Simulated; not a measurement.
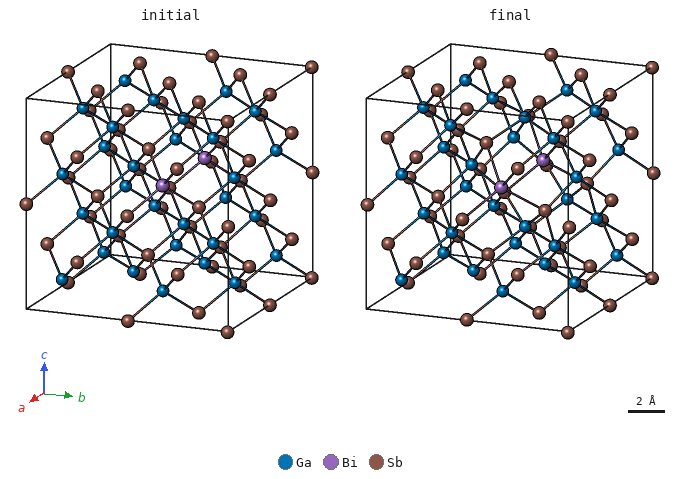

The structure of a defect cell of composition Ga₃₀Bi₂Sb₃₂ before (left) and after (right) a relaxation, at one scale.

The picture is a ball-and-stick view of the cell of the calculation (origin shifted), seen slightly off an axis.

These are results of DFT, PBEsol, PAW, plane waves, not measurements. Set-up: plane-wave cutoff 420 eV; k-point mesh 1 × 1 × 1; mesh shifted by (0.25, 0.25, 0.25); no spin polarisation; atoms relaxed in a fixed cell; force threshold 0.03 eV/Å; at most 80 steps.

Q: Describe what moved and what it gained.

A: Over 8 geometry steps the energy falls by 4.073 eV per cell of the calculation. The largest force component goes from 2.4 to 0.0084 eV/Å. The atom that moves furthest is a Sb atom (0.44 Å roughly along [2 −1 −1]). By element the largest moves are Sb 0.44 Å, Bi 0.33 Å, Ga 0.18 Å. The cell stays as it was. Some distances before and after: Bi–Sb 2.579 → 2.956 Å, Bi–Sb 2.608 → 2.943 Å, Bi–Sb 2.644 → 2.956 Å, Bi–Sb 2.663 → 2.943 Å. Among the angles between lasting bonds that change: Ga–Sb–Bi 109.9° → 93.0°, Ga–Sb–Bi 109.5° → 94.4°, Ga–Sb–Bi 108.3° → 94.4°. Cost: 9.3 s on 1 × NVIDIA GB200 with 8 threads of Arm Neoverse-V2, peak memory 2.3 GiB.
